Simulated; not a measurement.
# Cu (omega type): a single-point run

Wanted: a converged single-point run for Cu (omega type), and a check of what comes out. The structure is shown as the input types it.

Method: DFT, PBE, all-electron PAW with datasets made for the crystal, scalar-relativistic.

1 further run of the same task is left out (it didn't finish).

## (1) The starting structure

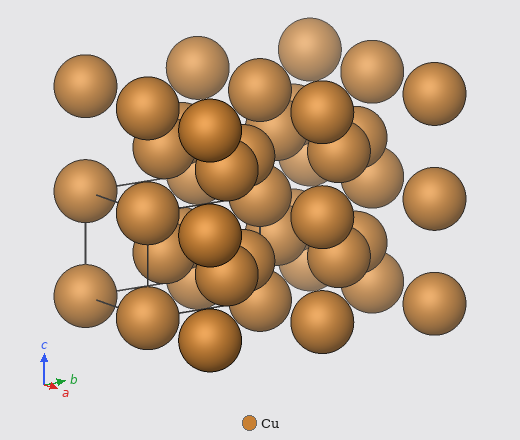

Start, viewed slightly off an axis; copper orange. 2×2×2 cells are drawn. Atoms on the faces are drawn again on the opposite ones.

As a file:

```cif
data_structure
_symmetry_space_group_name_H-M 'P 1'
_symmetry_Int_Tables_number 1
_cell_length_a 4.1300
_cell_length_b 4.1300
_cell_length_c 2.4725
_cell_angle_alpha 90.000
_cell_angle_beta 90.000
_cell_angle_gamma 120.000
_cell_volume 36.52
loop_
_atom_site_label
_atom_site_type_symbol
_atom_site_fract_x
_atom_site_fract_y
_atom_site_fract_z
_atom_site_occupancy
Cu1 Cu 0.00000 0.00000 0.00000 1
Cu2 Cu 0.33333 0.66667 0.50000 1
Cu3 Cu 0.66667 0.33333 0.50000 1
```

## (2) Running it

input.yaml

```yaml
crystal:
  lattice:
    - [4.1299563434, 0.0, 0.0]
    - [-2.0649781717, 3.57664711, 0.0]
    - [0.0, 0.0, 2.472527354]
  atoms:
    - { symbol: Cu, position: [0.0, 0.0, 0.0] }
    - { symbol: Cu, position: [0.3333333333, 0.6666666667, 0.5] }
    - { symbol: Cu, position: [0.6666666667, 0.3333333333, 0.5] }
kpoints:
  mp_grid: { grid: [9, 9, 12] }
scf:
  occupations: { method: fermi_dirac, width: 0.08 }
  max_iter: 100
hamiltonian:
  xc: pbe
  pseudopotentials: { kind: all_electron, datasets: crystal }
output:
  forces: true
  stress: true
  eigenvalues: true
ENCUT: 400
```

Launch:

```
$ dft run input.yaml --threads 1 --pin off --max-ram 3072MiB --backend cpu --events-out ev --progress --plain --runs-dir out
```

Log:

```text
Error: YAML parse error: error: line 22 column 1: unknown field `ENCUT`, expected one of crystal, accuracy, basis, kpoints, hamiltonian, magnetization, projection, total_charge, correlation, batch, efield, external_charges, scf, relax, neb, saddle, md, ramp, phonons, dielectric, real_time, elastic, magnetic_configurations, gw, evaluate, workflow, output, checkpoint, execution
  --> <input>:22:1
   |
20 |   stress: true
21 |   eigenvalues: true
22 | ENCUT: 400
   | ^ unknown field `ENCUT`, expected one of crystal, accuracy, basis, kpoints, hamiltonian, magnetization, projection, total_charge, correlation, batch, efield, external_charges, scf, relax, neb, saddle, md, ramp, phonons, dielectric, real_time, elastic, magnetic_configurations, gw, evaluate, workflow, output, checkpoint, execution
```

Wall time 0.01 s (1 thread of Arm Neoverse V2, shared host); peak memory 0.016 GiB.

## (3) Reading the log

The run ended at the input check. It says: «line 22 column 1: unknown field `ENCUT`, expected one of crystal, accuracy, basis, kpoints, hamiltonian, magnetization, ...»

In the input, ENCUT is 400. The input holds a keyword that this program doesn't have at that place; such names come from other codes or other sections.

What to do: delete ENCUT.

## (4) Second try

Other changes include scf.max_iter.

Changes to input.yaml since step 2:

```diff
@@ -13,3 +13,2 @@
   occupations: { method: fermi_dirac, width: 0.08 }
-  max_iter: 100
 hamiltonian:
@@ -21,2 +20 @@
   eigenvalues: true
-ENCUT: 400
```

Launch:

```
$ dft run input.yaml --threads 1 --pin off --max-ram 3072MiB --backend cpu --events-out ev --progress --plain --runs-dir out
```

The main lines of its log:

```text
[...]
Basis set: ecut = 340 eV, 511 PW (Γ), exchange–correlation on 50×50×30 points (8 copies of the dense FFT grid, shifted against one another)
[...]
k-points: 84 of 972
[...]
SCF iter   1: F=—  HF=-135105.166356 eV  |F-HF|=—  |Δ(HF+E_count)|=         —  Δρ=1.95e-1  dr2=1.06e1  ethr=3.21e-2  ⟨swp⟩=2.0  Hψ=9291  notcnv=0
preconditioner: auto → none  [metal: Δε(μ)=0.015 eV  Ē_g=7.835 eV  σ=0.080 eV  W_gap=0.05  n_scr=8 (ndim 8)  ℏωp=35.3 eV  f_vac=0.000  D(μ)=1.39/eV (n_scr^D=8)  sad-step TF]
[...]
SCF iter   2: F=—  HF=-135104.056084 eV  |F-HF|=—  |Δ(HF+E_count)|=    1.11e0  Δρ=5.35e-2  dr2=5.33e-1  ethr=1.61e-3  ⟨swp⟩=2.0  Hψ=8145  notcnv=0
[...]
SCF iter   9: F=—  HF=-135102.653838 eV  |F-HF|=—  |Δ(HF+E_count)|=   2.64e-6  Δρ=4.86e-5  dr2=8.20e-7  ethr=7.61e-9  ⟨swp⟩=3.0  Hψ=4367  notcnv=0
SCF iter  10: F=-135102.653838 eV  HF=-135102.653838 eV  |F-HF|=2.63e-8  |Δ(HF+E_count)|=   9.50e-8  Δρ=7.01e-6  dr2=1.84e-8  ethr=2.48e-9  ⟨swp⟩=2.5  Hψ=3256  notcnv=0
[...]
SCF converged after 10 iterations
Free energy (F): -135102.653835 eV
[...]
E sigma→0 (E₀):  -135102.644564 eV
[...]
Fermi energy:    15.991173 eV
[...]
  P = ⅓ Tr σ = -0.0031 GPa (-0.031 kbar)
[...]
```

Run time: 13 s. Hardware: 1 thread of Arm Neoverse V2, shared host; peak memory 0.56 GiB.

## (5) Summary of results

| quantity | value |
| --- | --- |
| first try | refused |
| cause | a key that the program doesn't have there |
| second try | converged, 10 SCF cycles |
| total energy | -135102.6538 eV |
| pressure | 0.00 GPa |
| gap on the mesh | none (metal on this mesh) |
| largest force | 0.000 eV/Å |

**Reading.** With the input mended the run converges in 10 SCF cycles.
